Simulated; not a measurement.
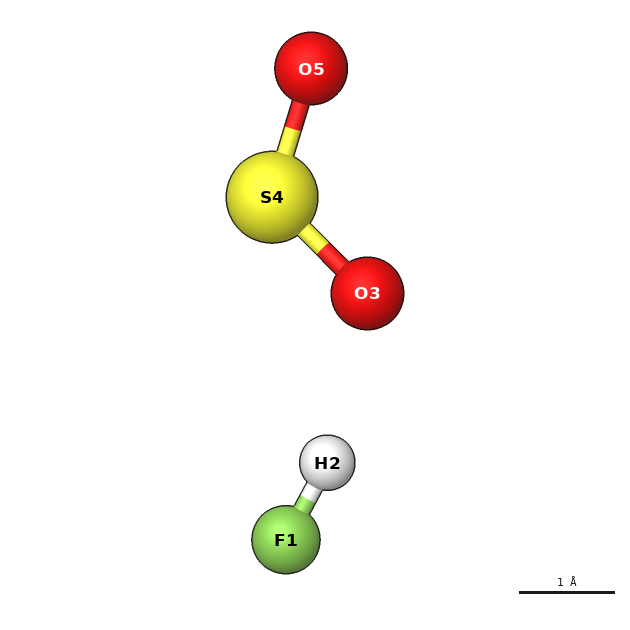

Computed geometry: PBE0-D4/def2-TZVP optimisation.

Give these bond angles: O3–S4–O5.

```
   angle  degrees
O3–S4–O5    117.8
```

Run time: the PBE0-D4/def2-TZVP relaxation behind this (5 atoms in its input) took 14 s of wall time on 2 threads of Intel Xeon 6975P-C. The host was shared with other jobs. The program was a development build.
